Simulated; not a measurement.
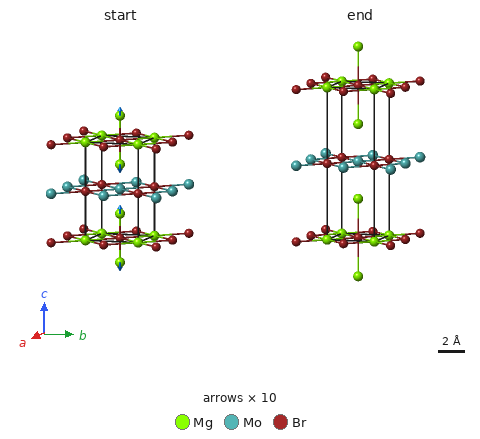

The structure of solid Mg$_{3}$MoBr$_{2}$ (a generated structure, set up in P4/mmm) (coarse preliminary run) before (left) and after (right) a relaxation, at one scale. The blue arrows give the displacements (the part carried along by the change of the cell is left out), 10 times their true length.

Style: ball-and-stick. Shown: the cell of the calculation, slightly off an axis.

All numbers below come from DFT PBE, scalar-relativistic, plane waves, PAW. (plane-wave cutoff 420 eV; k-point mesh 4 × 4 × 2; occupations gaussian; smearing width 0.1 eV; collinear spin; cell and atoms relaxed; force threshold 0.04 eV/Å; at most 70 steps)

> Describe what moved and what it gained.

The largest moves relative to the cell, 0.072 Å, are those of Mg atoms. Br and Mo stay in place. Cell: a = b 4.238 → 3.808 Å (−10.2 %), c 7.614 → 11.824 Å (+55.3 %). Volume +25.3 %. Some distances before and after: Br–Mg 1.893 → 3.011 Å, Mg–Mo 1.914 → 2.901 Å, Br–Mo 2.997 → 2.692 Å, Br–Mg 2.997 → 2.692 Å. The space group stays P4/mmm (No. 123). Over 15 accepted moves (17 points after the start) the energy falls by 13.425 eV per cell of the calculation. The largest force component goes from 0.28 to 0.0022 eV/Å. Pressure: 37.44 GPa at the start and 0.02 GPa at the end. The SCF was repeated twice at an unchanged geometry on a basis and grid sized afresh for the cell, which shifted the energy by 0.442 eV per cell of the calculation at most. The run may lie on a higher electronic state than the lowest, so the end point isn't shown to be the ground-state structure. Cost: 3 min on 1 thread of Arm Neoverse V2 (shared host), peak memory 0.57 GiB.

Limits of the set-up: the k-point mesh is coarse for a cell with partly filled bands.
